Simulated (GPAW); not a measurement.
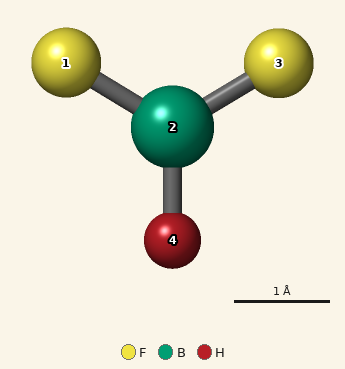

**Figure 1.** The input geometry (ball-and-stick view, seen on its broad side; atoms are numbered from 1 in the order of the input).

**Molecular dynamics of BHF2**

System: BHF2, SMILES FBF.
Method: BP86/dzp, dispersion D3(BJ), scalar-relativistic datasets (GPAW 26.7.0).

The geometry comes from this level: PBE0-D4/def2-TZVP.

What the program printed:
```
DeprecationWarning: Use thermalize_momenta
Time[ps]      Etot[eV]     Epot[eV]     Ekin[eV]    T[K]
0.0000         -19.3364     -19.3637       0.0273    52.8
0.0003         -19.3363     -19.3639       0.0276    53.4
0.0005         -19.3362     -19.3645       0.0282    54.6
0.0007         -19.3361     -19.3652       0.0291    56.3
0.0010         -19.3360     -19.3662       0.0301    58.3
0.0013         -19.3360     -19.3672       0.0312    60.4
0.0015         -19.3359     -19.3682       0.0323    62.5
0.0018         -19.3358     -19.3692       0.0334    64.5
0.0020         -19.3358     -19.3701       0.0343    66.3
0.0022         -19.3357     -19.3708       0.0350    67.8
0.0025         -19.3357     -19.3713       0.0356    68.8
0.0028         -19.3356     -19.3716       0.0359    69.5
0.0030         -19.3356     -19.3716       0.0361    69.8
0.0032         -19.3355     -19.3715       0.0360    69.7
0.0035         -19.3355     -19.3713       0.0358    69.3
0.0037         -19.3354     -19.3709       0.0355    68.7
0.0040         -19.3354     -19.3705       0.0351    67.9
0.0043         -19.3353     -19.3700       0.0347    67.1
0.0045         -19.3352     -19.3696       0.0343    66.4
0.0047         -19.3352     -19.3692       0.0340    65.8
0.0050         -19.3351     -19.3689       0.0338    65.4
```

Trajectory as extended XYZ (Å, eV, eV/Å), 21 frames, from step=0 to step=20:
```
4
Properties=species:S:1:pos:R:3:forces:R:3 step=0 time_fs=0.0 energy=-19.36370 temperature=52.8
F     3.7144    4.6115    3.6000   -1.3472  -0.1047  -0.0002
B     5.0276    4.6115    3.6000    0.2425  -0.3982   0.0002
F     5.6456    5.7701    3.6000    0.6705   1.0704  -0.0001
H     5.6405    3.5899    3.6000    0.3940  -0.6342   0.0000
4
Properties=species:S:1:pos:R:3:forces:R:3 step=1 time_fs=0.2 energy=-19.36393 temperature=53.4
F     3.7148    4.6117    3.6001   -1.3787  -0.1075  -0.0078
B     5.0274    4.6110    3.5991    0.2941  -0.4017   0.0249
F     5.6453    5.7701    3.6001    0.6677   1.0550  -0.0084
H     5.6411    3.5888    3.6035    0.3785  -0.6101  -0.0069
4
Properties=species:S:1:pos:R:3:forces:R:3 step=2 time_fs=0.5 energy=-19.36446 temperature=54.6
F     3.7152    4.6120    3.6003   -1.4065  -0.1120  -0.0155
B     5.0271    4.6106    3.5982    0.3480  -0.4114   0.0500
F     5.6451    5.7702    3.6003    0.6647   1.0370  -0.0168
H     5.6420    3.5873    3.6070    0.3568  -0.5763  -0.0142
4
Properties=species:S:1:pos:R:3:forces:R:3 step=3 time_fs=0.8 energy=-19.36523 temperature=56.3
F     3.7155    4.6123    3.6005   -1.4308  -0.1169  -0.0233
B     5.0268    4.6101    3.5973    0.4047  -0.4266   0.0754
F     5.6448    5.7703    3.6005    0.6606   1.0164  -0.0251
H     5.6431    3.5855    3.6105    0.3299  -0.5330  -0.0226
4
Properties=species:S:1:pos:R:3:forces:R:3 step=4 time_fs=1.0 energy=-19.36615 temperature=58.3
F     3.7158    4.6125    3.6006   -1.4517  -0.1221  -0.0311
B     5.0266    4.6096    3.5964    0.4634  -0.4465   0.1014
F     5.6446    5.7704    3.6006    0.6553   0.9932  -0.0335
H     5.6444    3.5834    3.6139    0.2984  -0.4819  -0.0323
4
Properties=species:S:1:pos:R:3:forces:R:3 step=5 time_fs=1.2 energy=-19.36718 temperature=60.4
F     3.7161    4.6128    3.6008   -1.4688  -0.1276  -0.0389
B     5.0264    4.6091    3.5955    0.5233  -0.4701   0.1278
F     5.6443    5.7706    3.6008    0.6490   0.9676  -0.0418
H     5.6459    3.5810    3.6174    0.2619  -0.4256  -0.0416
4
Properties=species:S:1:pos:R:3:forces:R:3 step=6 time_fs=1.5 energy=-19.36822 temperature=62.5
F     3.7163    4.6131    3.6010   -1.4819  -0.1334  -0.0466
B     5.0262    4.6085    3.5946    0.5835  -0.4963   0.1547
F     5.6442    5.7708    3.6010    0.6415   0.9396  -0.0499
H     5.6475    3.5783    3.6208    0.2206  -0.3646  -0.0508
4
Properties=species:S:1:pos:R:3:forces:R:3 step=7 time_fs=1.8 energy=-19.36920 temperature=64.5
F     3.7165    4.6133    3.6011   -1.4909  -0.1396  -0.0542
B     5.0261    4.6079    3.5937    0.6431  -0.5240   0.1820
F     5.6440    5.7710    3.6011    0.6329   0.9094  -0.0579
H     5.6493    3.5755    3.6243    0.1753  -0.2994  -0.0606
4
Properties=species:S:1:pos:R:3:forces:R:3 step=8 time_fs=2.0 energy=-19.37007 temperature=66.3
F     3.7166    4.6136    3.6013   -1.4956  -0.1461  -0.0617
B     5.0260    4.6073    3.5929    0.7011  -0.5520   0.2094
F     5.6438    5.7713    3.6013    0.6233   0.8772  -0.0658
H     5.6512    3.5724    3.6276    0.1291  -0.2305  -0.0719
4
Properties=species:S:1:pos:R:3:forces:R:3 step=9 time_fs=2.2 energy=-19.37076 temperature=67.8
F     3.7166    4.6138    3.6014   -1.4958  -0.1529  -0.0691
B     5.0259    4.6067    3.5920    0.7566  -0.5794   0.2370
F     5.6437    5.7716    3.6014    0.6127   0.8429  -0.0735
H     5.6532    3.5692    3.6310    0.0833  -0.1592  -0.0845
4
Properties=species:S:1:pos:R:3:forces:R:3 step=10 time_fs=2.5 energy=-19.37126 temperature=68.8
F     3.7167    4.6141    3.6016   -1.4916  -0.1600  -0.0764
B     5.0259    4.6060    3.5912    0.8088  -0.6050   0.2647
F     5.6436    5.7719    3.6016    0.6011   0.8068  -0.0810
H     5.6553    3.5660    3.6343    0.0392  -0.0886  -0.0964
4
Properties=species:S:1:pos:R:3:forces:R:3 step=11 time_fs=2.8 energy=-19.37155 temperature=69.5
F     3.7166    4.6143    3.6017   -1.4827  -0.1674  -0.0835
B     5.0259    4.6053    3.5903    0.8569  -0.6279   0.2924
F     5.6435    5.7722    3.6017    0.5885   0.7690  -0.0883
H     5.6574    3.5626    3.6375   -0.0042  -0.0184  -0.1087
4
Properties=species:S:1:pos:R:3:forces:R:3 step=12 time_fs=3.0 energy=-19.37163 temperature=69.8
F     3.7165    4.6146    3.6019   -1.4691  -0.1750  -0.0905
B     5.0260    4.6046    3.5895    0.9000  -0.6472   0.3202
F     5.6434    5.7726    3.6019    0.5751   0.7296  -0.0954
H     5.6595    3.5593    3.6407   -0.0487   0.0500  -0.1217
4
Properties=species:S:1:pos:R:3:forces:R:3 step=13 time_fs=3.2 energy=-19.37152 temperature=69.7
F     3.7164    4.6148    3.6020   -1.4509  -0.1830  -0.0973
B     5.0261    4.6038    3.5887    0.9375  -0.6621   0.3477
F     5.6433    5.7729    3.6020    0.5608   0.6886  -0.1023
H     5.6615    3.5560    3.6438   -0.0910   0.1138  -0.1330
4
Properties=species:S:1:pos:R:3:forces:R:3 step=14 time_fs=3.5 energy=-19.37127 temperature=69.3
F     3.7163    4.6150    3.6022   -1.4280  -0.1912  -0.1040
B     5.0262    4.6030    3.5879    0.9687  -0.6718   0.3747
F     5.6433    5.7734    3.6022    0.5458   0.6461  -0.1090
H     5.6636    3.5528    3.6468   -0.1300   0.1726  -0.1431
4
Properties=species:S:1:pos:R:3:forces:R:3 step=15 time_fs=3.8 energy=-19.37091 temperature=68.7
F     3.7161    4.6152    3.6023   -1.4005  -0.1996  -0.1104
B     5.0265    4.6021    3.5872    0.9931  -0.6757   0.4011
F     5.6433    5.7738    3.6023    0.5300   0.6023  -0.1155
H     5.6655    3.5497    3.6497   -0.1646   0.2278  -0.1537
4
Properties=species:S:1:pos:R:3:forces:R:3 step=16 time_fs=4.0 energy=-19.37047 temperature=67.9
F     3.7158    4.6155    3.6024   -1.3685  -0.2082  -0.1165
B     5.0268    4.6012    3.5864    1.0103  -0.6735   0.4269
F     5.6433    5.7742    3.6024    0.5137   0.5574  -0.1219
H     5.6674    3.5467    3.6526   -0.1973   0.2812  -0.1675
4
Properties=species:S:1:pos:R:3:forces:R:3 step=17 time_fs=4.2 energy=-19.37000 temperature=67.1
F     3.7155    4.6157    3.6026   -1.3321  -0.2171  -0.1224
B     5.0271    4.6003    3.5857    1.0200  -0.6648   0.4518
F     5.6433    5.7747    3.6026    0.4967   0.5114  -0.1280
H     5.6691    3.5439    3.6553   -0.2261   0.3288  -0.1809
4
Properties=species:S:1:pos:R:3:forces:R:3 step=18 time_fs=4.5 energy=-19.36955 temperature=66.4
F     3.7152    4.6159    3.6027   -1.2915  -0.2261  -0.1281
B     5.0275    4.5993    3.5850    1.0222  -0.6495   0.4757
F     5.6433    5.7752    3.6027    0.4792   0.4646  -0.1339
H     5.6708    3.5413    3.6580   -0.2518   0.3699  -0.1928
4
Properties=species:S:1:pos:R:3:forces:R:3 step=19 time_fs=4.8 energy=-19.36918 temperature=65.8
F     3.7148    4.6161    3.6028   -1.2468  -0.2354  -0.1335
B     5.0280    4.5983    3.5844    1.0168  -0.6275   0.4984
F     5.6434    5.7757    3.6028    0.4613   0.4170  -0.1396
H     5.6723    3.5389    3.6605   -0.2740   0.4047  -0.2036
4
Properties=species:S:1:pos:R:3:forces:R:3 step=20 time_fs=5.0 energy=-19.36890 temperature=65.4
F     3.7143    4.6163    3.6029   -1.1984  -0.2448  -0.1385
B     5.0285    4.5973    3.5837    1.0037  -0.5987   0.5198
F     5.6434    5.7762    3.6029    0.4432   0.3689  -0.1449
H     5.6736    3.5368    3.6629   -0.2915   0.4324  -0.2133
```

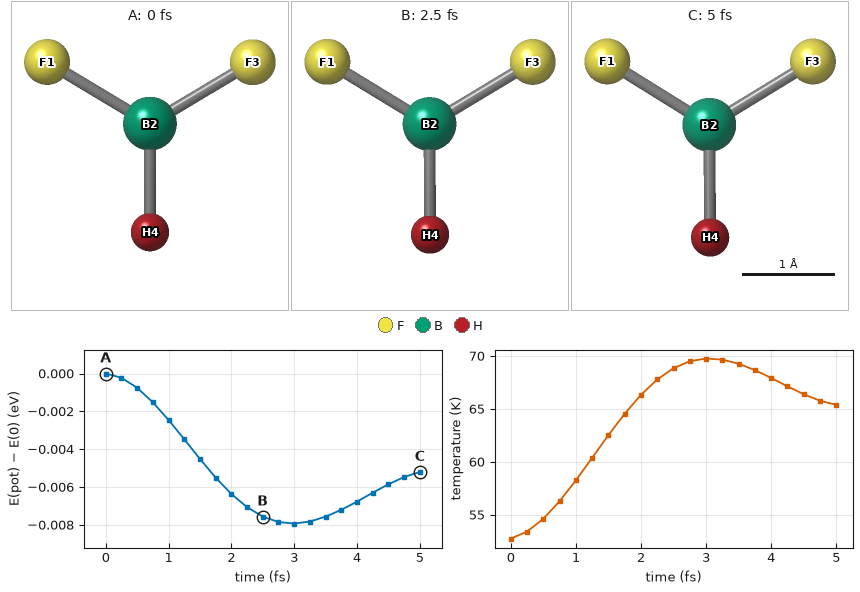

**Figure 2.** Frames of the molecular dynamics (ball-and-stick, seen on its broad side) above the curves, on which the letters mark them. The trajectory kept here has 21 frames over 5 fs. The temperature starts at 53 K, ranges from 53 to 70 K and averages 68 K over the second half. The potential energy ends 0.005 eV below its first value. After an unweighted best fit of the last frame on the first, the root-mean-square displacement is 0.03 Å.

The run was set up as follows.

Input file (bf2h_md.py):
```python
import numpy as np
from ase import units
from ase.calculators.mixing import SumCalculator
from ase.io.zmatrix import parse_zmatrix
from ase.md.nvtberendsen import NVTBerendsen
from ase.md.velocitydistribution import MaxwellBoltzmannDistribution, Stationary, ZeroRotation
from dftd3.ase import DFTD3
from gpaw import GPAW, setup_paths
from gpaw.atom.configurations import parameters
from gpaw.atom.generator import Generator
from gpaw.utilities.adjust_cell import adjust_cell

# Geometry
atoms = parse_zmatrix("""
F
B 1 1.313275
F 2 1.313162 1 118.0734
H 2 1.191291 3 120.9677 1 -179.99789
""")
adjust_cell(atoms, 3.5, h=0.18)

# Generate the setups first
for symbol in ['B', 'F', 'H']:
    Generator(symbol, xcname='GGA_X_B88+GGA_C_P86', scalarrel=True, nofiles=True, txt=None).run(**parameters[symbol])
setup_paths.insert(0, '.')

# GPAW settings
gpaw_calc = GPAW(mode='lcao',
                 h=0.18,
                 mixer={'name': 'pulay', 'beta': 0.4, 'nmaxold': 5, 'weight': 20.0},
                 symmetry='off',
                 xc='GGA_X_B88+GGA_C_P86',
                 maxiter=80,
                 basis='dzp',
                 txt='bf2h.txt')
atoms.calc = SumCalculator([DFTD3(method='BP86', damping='d3bj'), gpaw_calc])

rng = np.random.default_rng(993)
MaxwellBoltzmannDistribution(atoms, temperature_K=100, rng=rng)
Stationary(atoms)
ZeroRotation(atoms)
dyn = NVTBerendsen(atoms, timestep=0.25 * units.fs, temperature_K=100, taut=50 * units.fs, trajectory='md.traj', logfile='-')
dyn.run(20)
```

Launch command:
```bash
python bf2h_md.py
```

Results in brief:

| quantity | value |
| --- | --- |
| outcome | finished |
| mean temperature over the second half | 68 K |
| trajectory | 21 frames kept, 5 fs |
| basis functions (step not recorded) | 44 |
| hardware | 1 thread of Intel Xeon @ 2.70GHz, 189 GiB of memory available, shared host |
| wall time | 71 s |
| peak memory | 0.31 GiB |

Notes:

Settings noted for this run: mixer set to pulay; beta set to 0.4; nmaxold set to 5; weight set to 20.0. Further notes kept with the run: datasets made with stock radii, not tested. So short a trajectory is not equilibrated.
